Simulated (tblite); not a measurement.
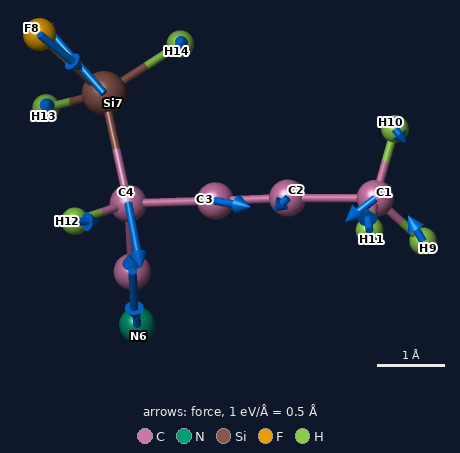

Starting geometry of C₅H₆FNSi with the computed forces as blue arrows. Style: ball-and-stick. Shown at a tilt.

Theory: GFN2-xTB geometry optimisation, gas phase in tblite 0.8.0. 

What follows when this structure is relaxed?

Answer. It isn't relaxed: the largest force vector, on the N atom, is 3.21 eV/Å. The final displacements have little in common with the starting forces (cosine between the two patterns 0.20). The atom that moves furthest after the best rigid fit is the F atom (0.72 Å). Largest moves by element: F 0.72 Å, H 0.63 Å, N 0.14 Å, C 0.13 Å, Si 0.11 Å. Near-neighbour distances that change, for instance: F–Si 1.701 → 1.609 Å, C–Si 1.836 → 1.926 Å, C–C 1.483 → 1.445 Å, H–Si 1.489 → 1.452 Å. Bond angles that change, for instance: H–Si–H 106.7° → 117.4°, F–Si–H 113.2° → 106.1°, C–Si–F 110.6° → 104.7°. Groups turn about C–Si by about 25°. Over 84 geometry steps the energy falls by 0.505 eV. Cost: 0.84 s on 1 thread of Arm Neoverse N1, on a shared host.
